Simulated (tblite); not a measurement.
# Dissociation calculation of TaCl3F2

- system: TaCl3F2, SMILES [F][Ta]([F])([Cl])([Cl])[Cl]
- method: IPEA1-xTB, U-SCC (tblite 0.8.0)

The geometry comes from this level: PBE0-D4/def2-TZVP.

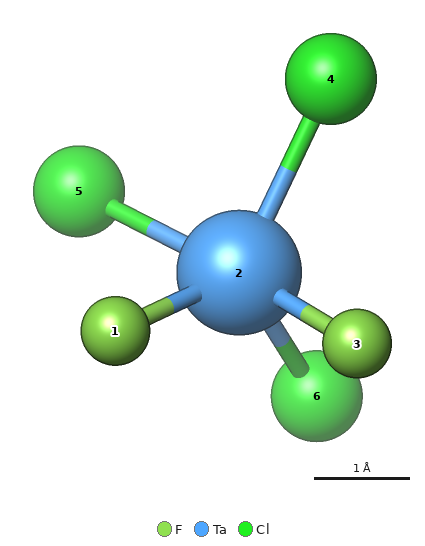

The input geometry (ball-and-stick view, seen at a tilt; atoms are numbered from 1 in the order of the input). Sticks mark near contacts.

**The input (run.py)**
```python
import json
import numpy as np
from tblite.interface import Calculator
from tblite.interface import symbols_to_numbers

symbols = list(map(str, np.loadtxt("input.xyz", skiprows=2, usecols=0, dtype=str, ndmin=1)))
numbers = np.array(symbols_to_numbers(symbols))
positions = np.loadtxt("input.xyz", skiprows=2, usecols=(1, 2, 3), ndmin=2) / 0.529177210903

def run(atoms, charge, uhf):
    calc = Calculator("IPEA1-xTB", numbers[atoms], positions[atoms], charge=charge, uhf=uhf)
    calc.set("verbosity", 0)
    calc.add("spin-polarization", 1.0)
    return calc.singlepoint()

result = run(list(range(len(numbers))), 0, 0)
a, b = [1, 2, 3, 4, 5], [0]  # atoms on either side of the bond
channels = [[0, 1, 0, 1], [1, 0, -1, 0], [-1, 0, 1, 0]]  # charge and unpaired electrons of a, then of b
print(f"whole molecule: E = {result.get('energy'):.8f} Eh")
print("fragment a:", " ".join(symbols[i] for i in a), "  fragment b:", " ".join(symbols[i] for i in b))
de = []
for qa, na, qb, nb in channels:
    ea, eb = run(a, qa, na).get("energy"), run(b, qb, nb).get("energy")
    de.append(float(ea + eb - result.get("energy")))
    print(f"a({qa:+d}, {na}) + b({qb:+d}, {nb}): E(a) = {ea:.6f}, E(b) = {eb:.6f} Eh, snapping energy {de[-1] * 627.5095:.3f} kcal/mol")
out = {k: np.asarray(result.get(k)).tolist() for k in ("energy", "gradient", "charges", "dipole", "orbital-energies", "orbital-occupations")}
out.update(symbols=symbols, positions=(positions * 0.529177210903).tolist(), snap=de)
json.dump(out, open("results.json", "w"))
```

**File input.xyz**
```
6

F      1.702700     0.197500    -0.856400
Ta     0.080700    -0.036000    -0.003400
F      0.979800    -1.237300     1.120500
Cl    -1.361100    -1.680800    -0.614100
Cl    -0.850600     1.479600    -1.491900
Cl    -0.509500     1.212900     1.799200
```

Machine: 1 thread of Intel Xeon @ 2.50GHz (Skylake/Cascade Lake), 189 GiB of memory available, shared host.

Launch command:
```bash
python run.py
```

**Output**
```
whole molecule: E = -26.44835227 Eh
fragment a: Ta F Cl Cl Cl   fragment b: F
a(+0, 1) + b(+0, 1): E(a) = -20.929870, E(b) = -5.247241 Eh, snapping energy 170.206 kcal/mol
a(+1, 0) + b(-1, 0): E(a) = -20.455119, E(b) = -5.627744 Eh, snapping energy 229.348 kcal/mol
a(-1, 0) + b(+1, 0): E(a) = -21.223091, E(b) = -4.216279 Eh, snapping energy 633.146 kcal/mol
```

**Key numbers**

```json
{"quantity": "outcome", "value": "converged"}
{"quantity": "total energy", "value": "−26.448352 hartree"}
{"quantity": "basis functions", "value": "46"}
{"quantity": "largest force", "value": "2.057 eV/Å"}
{"quantity": "HOMO", "value": "−13.86 eV"}
{"quantity": "LUMO", "value": "−9.17 eV"}
{"quantity": "dipole moment", "value": "0.64 D"}
{"quantity": "wall time", "value": "0.78 s"}
{"quantity": "peak memory", "value": "0.068 GiB"}
```
